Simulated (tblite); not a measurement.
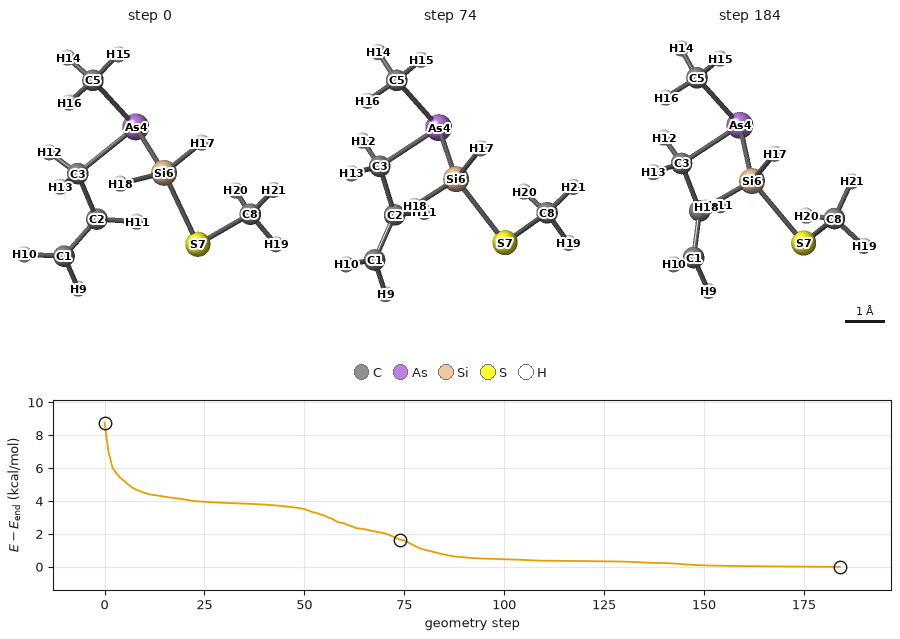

Frames of a relaxation of C$_{5}$H$_{13}$AsSSi, marked on the history of the run. The picture is a ball-and-stick view, seen at a tilt.

All numbers below come from tblite, GFN2-xTB geometry optimisation, gas phase. 

What happens along the run?

The energy falls by 8.78 kcal/mol in 184 geometry steps. The largest move after the best rigid fit is that of H10, 1.86 Å. By element the largest moves are H 1.86 Å, C 1.02 Å, Si 0.40 Å, S 0.33 Å, As 0.20 Å. Some distances before and after: C2–C3 1.514 → 1.485 Å, C5–H14 1.116 → 1.091 Å, C8–H19 1.109 → 1.085 Å, C3–As4 1.983 → 2.006 Å. Among the angles between lasting bonds that change: As4–Si6–H18 109.3° → 116.3°, Si6–S7–C8 94.4° → 100.6°, S7–Si6–H18 109.1° → 103.4°. Among other motions, groups turn about C2–C3 by about 75°, Si6–S7 by about 45°. From step 0 to 74: H10 moves most (1.16 Å), energy −7.12 kcal/mol. From step 74 to 184: H20 moves most (0.83 Å), energy −1.65 kcal/mol.

The GFN2-xTB geometry optimisation behind this (21 atoms in its input) needed 1.7 s on one thread of Arm Neoverse V2, with a peak memory of 0.18 GiB. The host was shared with other jobs, which can slow a run.
